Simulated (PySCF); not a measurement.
**BH$_{7}$O$_{2}$Si$_{2}$: density, localisation and related maps**

Input

```
{"job": {"kind": "nmr", "xc": "PBE0", "basis": "pcSseg-1"}, "charge": 0, "multiplicity": 1}
B      2.218776    -0.419389     0.452982
Si     0.726389     0.682645    -0.159447
O      0.631007     1.943726     0.880016
O     -0.705005    -0.125849    -0.162078
Si    -1.946973    -0.916356     0.489869
H      2.077284    -1.311990     1.194557
H      3.306007    -0.216677     0.075694
H      0.680336     1.209212    -1.535560
H     -0.111534     2.543829     0.859026
H     -2.542058    -1.656869    -0.619569
H     -1.463957    -1.809828     1.544526
H     -2.869075     0.076858     1.047065
```

Run with:

```sh
OMP_NUM_THREADS=1 python probes_run.py task.json out
```

Geometry: GFN2-xTB.

These are results of PBE0/pcSseg-1, SCF density, gas phase, non-relativistic (PySCF), not measurements.

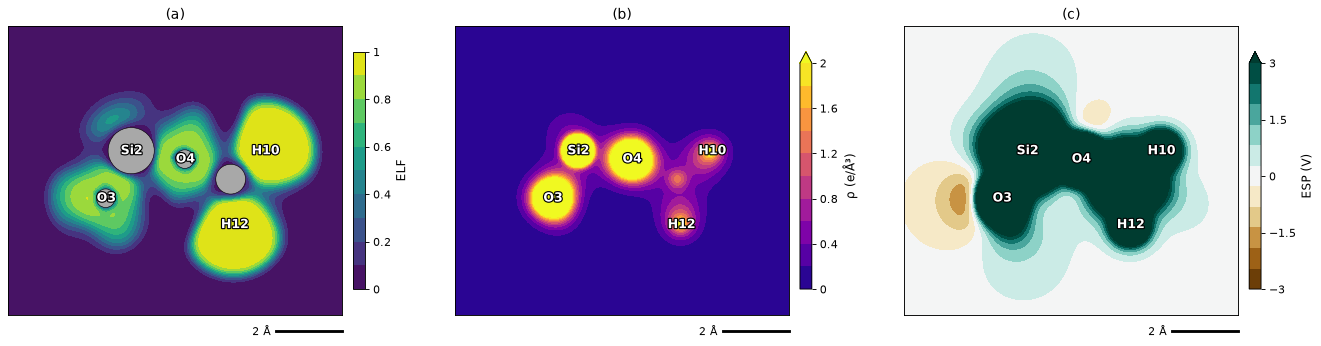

Figure 1. (a) electron localisation function; (b) total electron density; (c) molecular electrostatic potential on the plane of atoms O3, Si2 and O4. Grey discs cover the atomic cores in the ELF map.

Read the bonding off the picture.

Atoms in the plane: Si, O and H.
Si–O (1.64 Å): ρ at the midpoint is about 1.1 e/Å³; the ELF peaks at about 0.85 between the atoms, as expected for a shared but strongly polarised pair.
The ELF also peaks beside O3 and O4, away from the bonds: lone-pair regions.
In this plane, outside the dense part of the molecule, the potential is most negative (−1.7 V) near O3.

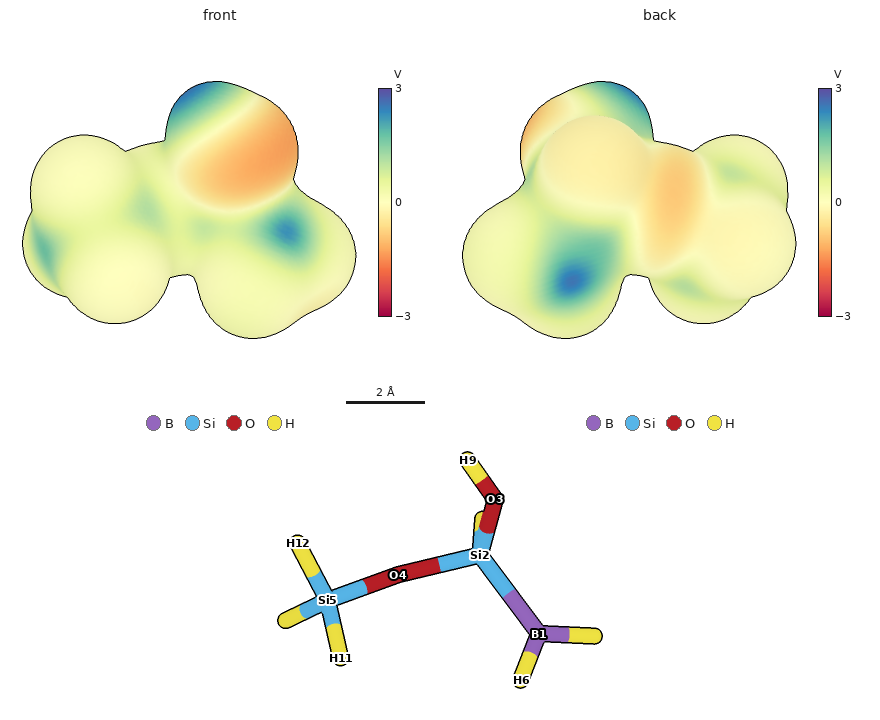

Figure 2. The molecular electrostatic potential painted on the density surface at 0.002 e/bohr³, seen from the front and from behind; red is negative and blue positive. The bare structure is drawn below in the same view.

Where is the surface potential most negative and most positive?

The most negative region (about −1.3 V) lies over O3, the most positive (about +2.5 V) over B1 and H9. O3 is a likely acceptor of a hydrogen bond.

How polar is the molecule by this calculation?

Its dipole moment is 0.48 D.

The PBE0/pcSseg-1 NMR shielding run behind this (12 atoms in its input) needed 32 s of wall time on one thread of Arm Neoverse N1, with a peak memory of 0.64 GiB. The host was shared with other jobs, which can slow a run.
